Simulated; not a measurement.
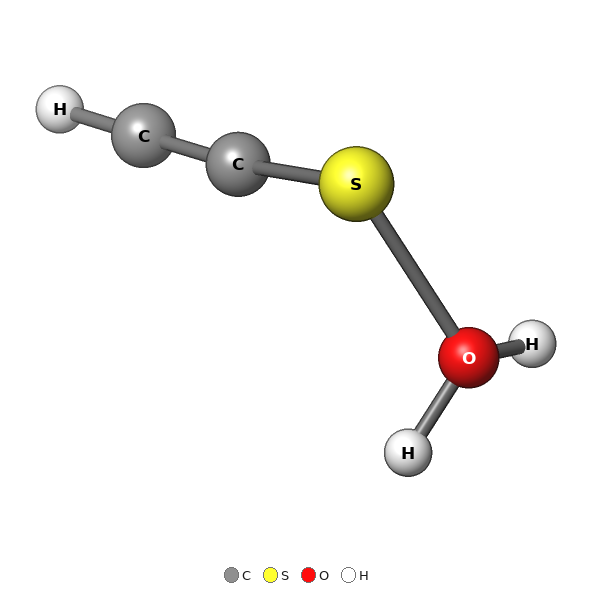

State: charge +1, singlet. Computed geometry: PBE0-D4/def2-TZVP optimisation. No frequency run is at hand to confirm it as a minimum. Level of theory: RKS PBE-D4/def2-TZVPP.

Q: Give the dispersion correction at this level.

A: −10.4 kJ/mol.

Timing: the PBE-D4/def2-TZVPP run behind this (7 atoms in its input) needed 3.2 s of wall time on 2 threads of Intel Xeon Platinum 8175M. The host was shared with other jobs. The program was a development build.
